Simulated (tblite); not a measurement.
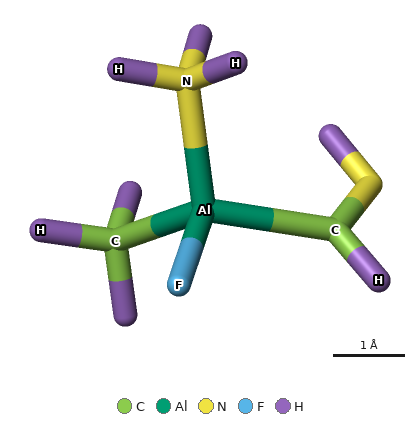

Figure 1. The structure as given in the input (stick view, seen at a tilt). Sticks mark near contacts. Bond lengths as drawn: Al–C 1.97 to 2.01 Å, Al–F 1.80 Å, Al–N 1.90 Å, C–H 1.08 to 1.11 Å, C–N 1.28 Å and H–N 1.03 to 1.06 Å.

**Geometry relaxation, with input and output: C2H8AlFN2 (part 1 of 2)**

- system: C2H8AlFN2
- method: GFN2-xTB geometry optimisation, gas phase (tblite 0.8.0)

It belongs to a series of runs on one base structure; here: H on Al replaced by CH=NH.

### What the program printed
```
step      E/eV     max force
  0    -544.23124    3.796
  1    -544.58947    2.450
  2    -544.78684    1.081
  3    -544.82822    0.599
  4    -544.87245    0.430
  5    -544.88859    0.410
  6    -544.90932    0.457
  7    -544.92841    0.382
  8    -544.94207    0.289
  9    -544.95359    0.281
 10    -544.96320    0.238
 11    -544.97145    0.206
 12    -544.97699    0.179
 13    -544.98114    0.148
 14    -544.98515    0.165
 15    -544.98894    0.178
 16    -544.99235    0.173
 17    -544.99547    0.142
 18    -544.99824    0.119
 19    -545.00067    0.108
 20    -545.00285    0.138
 21    -545.00531    0.192
 22    -545.00847    0.196
 23    -545.01150    0.142
 24    -545.01339    0.110
 25    -545.01450    0.111
 26    -545.01534    0.100
 27    -545.01613    0.078
 28    -545.01686    0.083
 29    -545.01758    0.116
 30    -545.01850    0.146
 31    -545.01983    0.154
 32    -545.02116    0.112
 33    -545.02187    0.044
 34    -545.02215    0.035
 35    -545.02232    0.034
 36    -545.02254    0.040
 37    -545.02284    0.044
 38    -545.02316    0.045
 39    -545.02351    0.051
 40    -545.02400    0.068
 41    -545.02484    0.082
 42    -545.02610    0.088
 43    -545.02735    0.090
 44    -545.02822    0.065
 45    -545.02880    0.071
 46    -545.02935    0.076
 47    -545.03005    0.077
 48    -545.03076    0.067
 49    -545.03140    0.052
 50    -545.03190    0.056
 51    -545.03215    0.052
 52    -545.03252    0.055
 53    -545.03283    0.062
 54    -545.03323    0.067
 55    -545.03382    0.076
 56    -545.03453    0.071
 57    -545.03479    0.137
 58    -545.03558    0.050
 59    -545.03593    0.037
 60    -545.03619    0.036
 61    -545.03638    0.030
 62    -545.03670    0.031
 63    -545.03695    0.033
 64    -545.03721    0.043
 65    -545.03750    0.055
 66    -545.03802    0.057
 67    -545.03893    0.077
 68    -545.04002    0.065
 69    -545.03816    0.247
 70    -545.04081    0.053
 71    -545.04098    0.032
 72    -545.04129    0.041
 73    -545.04143    0.040
 74    -545.04166    0.033
 75    -545.04177    0.033
 76    -545.04197    0.054
 77    -545.04233    0.085
 78    -545.04289    0.108
 79    -545.04354    0.088
 80    -545.04403    0.049
 81    -545.04419    0.034
 82    -545.04428    0.065
 83    -545.04444    0.047
 84    -545.04469    0.047
 85    -545.04500    0.079
 86    -545.04524    0.090
 87    -545.04561    0.117
 88    -545.04617    0.137
 89    -545.04694    0.133
 90    -545.04767    0.056
 91    -545.04755    0.179
 92    -545.04804    0.071
 93    -545.04814    0.032
 94    -545.04820    0.030
 95    -545.04834    0.033
 96    -545.04850    0.025
 97    -545.04863    0.025
 98    -545.04875    0.032
 99    -545.04892    0.039
100    -545.04914    0.069
101    -545.04933    0.033
102    -545.04943    0.032
103    -545.04948    0.018
104    -545.04950    0.011
105    -545.04951    0.009
```

### Trajectory as extended XYZ (Å, eV, eV/Å), 16 of the 106 frames kept, from step=0 to step=105
```
14
Properties=species:S:1:pos:R:3:forces:R:3 step=0 energy=-544.23124
C     1.5857   -0.6506    0.6966   -0.5630   0.7300   0.1180
Al    0.2884    0.1942   -0.5812    2.6460  -1.2190  -2.4330
N    -0.5005    1.7099    0.2570   -1.3430   1.2260   0.6650
F     1.1643    0.7084   -2.0702   -1.1440  -0.1100   1.6030
C    -1.1119   -1.1206   -1.0338   -0.2570   1.0520   1.1880
N    -1.8789   -1.6352   -0.1508   -0.5550  -0.9010  -0.6600
H     1.0412   -0.9379    1.6193    0.7020  -0.0920  -0.2310
H     2.0326   -1.5423    0.2328   -0.1120   0.3930   0.3920
H     2.3814    0.0765    0.9483   -0.0820  -0.6440   0.1850
H    -0.9956    1.4254    1.1392    0.5030   0.4520  -0.8880
H    -1.2119    2.1391   -0.3955    0.7470  -0.3100   0.7810
H     0.2196    2.4186    0.4824   -0.4460  -0.2520  -0.0530
H    -1.2383   -1.4012   -2.0705   -0.5270  -0.6590  -0.1010
H    -1.7768   -1.3848    0.8445    0.4320   0.3330  -0.5670
14
Properties=species:S:1:pos:R:3:forces:R:3 step=7 energy=-544.92841
C     1.5943   -0.6112    0.7279    0.0190  -0.0390  -0.1040
Al    0.4167    0.0709   -0.7084    0.0200   0.1930   0.1780
N    -0.5065    1.7289    0.2498    0.0090   0.0410   0.0140
F     1.1022    0.7871   -2.0415   -0.1210   0.0860   0.0410
C    -1.1816   -1.0777   -1.0313    0.0910  -0.2320  -0.1720
N    -1.9121   -1.6900   -0.1883   -0.0480   0.1250   0.0960
H     1.0994   -0.9507    1.6375    0.0210   0.0520   0.0600
H     2.0395   -1.5098    0.2881    0.1390  -0.0710   0.0930
H     2.4308    0.0281    1.0114    0.0580  -0.0110   0.1090
H    -0.9819    1.4638    1.1065    0.0100  -0.1080   0.0330
H    -1.1980    2.1614   -0.3546   -0.0390   0.0330  -0.1410
H     0.1805    2.4367    0.4921    0.1100   0.0380  -0.0330
H    -1.3320   -1.4681   -2.0407   -0.2210  -0.0540  -0.3070
H    -1.7519   -1.3700    0.7696   -0.0460  -0.0530   0.1320
14
Properties=species:S:1:pos:R:3:forces:R:3 step=14 energy=-544.98515
C     1.6285   -0.6142    0.7406    0.0370  -0.0520   0.0380
Al    0.4256    0.0532   -0.6974   -0.0470  -0.0040  -0.0350
N    -0.5030    1.7449    0.2402    0.0650  -0.1380  -0.0620
F     1.0311    0.8661   -2.0163   -0.0720   0.0530   0.0540
C    -1.1732   -1.1404   -1.0759   -0.0250   0.0030   0.0010
N    -1.9436   -1.6592   -0.2048   -0.0450   0.0290   0.0580
H     1.1226   -0.9328    1.6517   -0.1140  -0.0220   0.0700
H     2.0931   -1.5226    0.3448    0.0410  -0.0760  -0.0140
H     2.4626    0.0094    1.0632    0.0450   0.1450  -0.0370
H    -0.9685    1.4481    1.0930   -0.0060   0.0630  -0.0290
H    -1.1909    2.1725   -0.3766    0.0390  -0.0240   0.0260
H     0.1947    2.4472    0.4791   -0.0320  -0.0500  -0.0290
H    -1.4447   -1.4948   -2.0810    0.0550   0.0830  -0.0630
H    -1.7350   -1.3779    0.7574    0.0600  -0.0100   0.0220
14
Properties=species:S:1:pos:R:3:forces:R:3 step=21 energy=-545.00531
C     1.6400   -0.6299    0.7499    0.0000  -0.0160  -0.0010
Al    0.4329    0.0181   -0.6866   -0.1230   0.0620  -0.1340
N    -0.4918    1.7075    0.2257   -0.0260   0.0100   0.0420
F     0.9595    0.9271   -1.9769    0.0160   0.0040  -0.0210
C    -1.1778   -1.1496   -1.0821    0.0730   0.0720  -0.0030
N    -1.9643   -1.6294   -0.2014    0.0480  -0.0200  -0.0340
H     1.1103   -0.9242    1.6573    0.0030  -0.0040   0.0690
H     2.1298   -1.5399    0.3915    0.0480  -0.0420   0.0250
H     2.4467    0.0411    1.0507    0.0240   0.0370   0.0350
H    -0.9714    1.4581    1.0843   -0.0270   0.0070   0.0310
H    -1.1671    2.1456   -0.3976    0.0220  -0.0760  -0.0460
H     0.2111    2.4093    0.4488    0.0460  -0.0530  -0.0200
H    -1.4637   -1.4485   -2.1041   -0.0780   0.0300   0.1160
H    -1.6950   -1.3858    0.7586   -0.0260  -0.0120  -0.0600
14
Properties=species:S:1:pos:R:3:forces:R:3 step=28 energy=-545.01686
C     1.6426   -0.6388    0.7539    0.0040   0.0360  -0.0050
Al    0.4328    0.0213   -0.6934    0.0000  -0.0780  -0.0290
N    -0.4908    1.6729    0.2315   -0.0200   0.0310   0.0310
F     0.9302    0.9669   -1.9743    0.0250  -0.0370   0.0330
C    -1.1835   -1.1276   -1.0883   -0.0170   0.0140  -0.0210
N    -1.9570   -1.6244   -0.2066   -0.0050   0.0100   0.0130
H     1.1116   -0.9144    1.6700    0.0050   0.0190  -0.0350
H     2.1632   -1.5488    0.4361   -0.0170   0.0430   0.0010
H     2.4281    0.0647    1.0473    0.0080  -0.0130   0.0160
H    -0.9879    1.4790    1.0947   -0.0100   0.0140   0.0090
H    -1.1426    2.0938   -0.4277    0.0160  -0.0300  -0.0070
H     0.2368    2.3581    0.4237    0.0050  -0.0020   0.0040
H    -1.5064   -1.4059   -2.1010   -0.0140   0.0210  -0.0360
H    -1.6777   -1.3971    0.7522    0.0200  -0.0280   0.0260
14
Properties=species:S:1:pos:R:3:forces:R:3 step=35 energy=-545.02232
C     1.6502   -0.6243    0.7545   -0.0080  -0.0070   0.0010
Al    0.4323   -0.0002   -0.6968    0.0240   0.0030   0.0090
N    -0.4905    1.6499    0.2471   -0.0030   0.0060  -0.0080
F     0.9410    0.9587   -1.9608    0.0130  -0.0090  -0.0130
C    -1.1997   -1.1207   -1.1013   -0.0050  -0.0020   0.0130
N    -1.9602   -1.6177   -0.2081   -0.0220  -0.0110  -0.0010
H     1.1015   -0.8928    1.6617    0.0320  -0.0040   0.0070
H     2.1781   -1.5341    0.4517   -0.0020   0.0070   0.0140
H     2.4297    0.0830    1.0553   -0.0320  -0.0060  -0.0090
H    -1.0071    1.5111    1.1096    0.0020  -0.0050  -0.0110
H    -1.1199    2.0460   -0.4473   -0.0030   0.0160   0.0050
H     0.2490    2.3281    0.4166   -0.0090   0.0070  -0.0010
H    -1.5567   -1.3642   -2.1124   -0.0110   0.0220  -0.0010
H    -1.6484   -1.4232    0.7483    0.0240  -0.0190  -0.0070
14
Properties=species:S:1:pos:R:3:forces:R:3 step=42 energy=-545.02610
C     1.6454   -0.6269    0.7664   -0.0030   0.0090  -0.0070
Al    0.4399   -0.0245   -0.7008   -0.0780   0.0170   0.0360
N    -0.4934    1.6412    0.2440    0.0560  -0.0410  -0.0500
F     0.9704    0.9278   -1.9616    0.0000  -0.0150   0.0160
C    -1.2197   -1.1051   -1.1053   -0.0210   0.0030  -0.0150
N    -1.9655   -1.6181   -0.2086    0.0780  -0.0070  -0.0110
H     1.1207   -0.8901    1.6865   -0.0450  -0.0120   0.0290
H     2.2010   -1.5236    0.4815    0.0370  -0.0260  -0.0120
H     2.3986    0.1153    1.0427    0.0550   0.0230   0.0090
H    -1.0206    1.5259    1.1024   -0.0140  -0.0380   0.0190
H    -1.1099    2.0314   -0.4628   -0.0410   0.0380  -0.0380
H     0.2505    2.3139    0.4092    0.0250   0.0390   0.0050
H    -1.6238   -1.2758   -2.1136   -0.0210   0.0230   0.0020
H    -1.5944   -1.4920    0.7381   -0.0300  -0.0120   0.0170
14
Properties=species:S:1:pos:R:3:forces:R:3 step=49 energy=-545.03140
C     1.6402   -0.6275    0.7813    0.0250   0.0050   0.0200
Al    0.4275   -0.0309   -0.6878    0.0170  -0.0070  -0.0070
N    -0.4901    1.6566    0.2183   -0.0120   0.0320   0.0030
F     1.0127    0.8705   -1.9588    0.0010   0.0290  -0.0100
C    -1.2453   -1.0811   -1.1053   -0.0140   0.0010   0.0250
N    -1.9525   -1.6500   -0.2111   -0.0100   0.0090   0.0050
H     1.1392   -0.8991    1.7139   -0.0150   0.0110  -0.0100
H     2.2166   -1.5118    0.4917   -0.0240  -0.0010  -0.0190
H     2.3880    0.1307    1.0386   -0.0150   0.0000   0.0130
H    -1.0147    1.4987    1.0733    0.0130  -0.0150  -0.0120
H    -1.1191    2.0656   -0.4691    0.0100  -0.0160  -0.0160
H     0.2398    2.3393    0.4097    0.0110  -0.0120  -0.0020
H    -1.6834   -1.2002   -2.1083    0.0090  -0.0010   0.0470
H    -1.5595   -1.5613    0.7320    0.0020  -0.0360  -0.0380
14
Properties=species:S:1:pos:R:3:forces:R:3 step=56 energy=-545.03453
C     1.6369   -0.6192    0.8011   -0.0110   0.0210  -0.0020
Al    0.4288   -0.0444   -0.6831    0.0030  -0.0280  -0.0030
N    -0.4799    1.6581    0.1873   -0.0120   0.0000   0.0140
F     1.0559    0.8337   -1.9502   -0.0140   0.0200  -0.0270
C    -1.2834   -1.0454   -1.0888    0.0520  -0.0110   0.0470
N    -1.9522   -1.6816   -0.2108    0.0290  -0.0240  -0.0220
H     1.1430   -0.8890    1.7383   -0.0070  -0.0210  -0.0310
H     2.2339   -1.4913    0.5135   -0.0240   0.0260   0.0270
H     2.3624    0.1638    1.0510   -0.0010  -0.0350  -0.0090
H    -1.0120    1.4778    1.0334    0.0110   0.0280  -0.0320
H    -1.1042    2.0635   -0.5073    0.0410   0.0020   0.0340
H     0.2470    2.3387    0.3973   -0.0360  -0.0040  -0.0170
H    -1.7845   -1.0597   -2.0675   -0.0110   0.0270  -0.0050
H    -1.4923   -1.7056    0.7038   -0.0200  -0.0010   0.0240
```

Time and hardware: the GFN2-xTB geometry optimisation behind this (14 atoms in its input) needed 0.93 s of wall time on one thread of Arm Neoverse N1, with a peak memory of 0.18 GiB. The host was shared, so the time is rough.
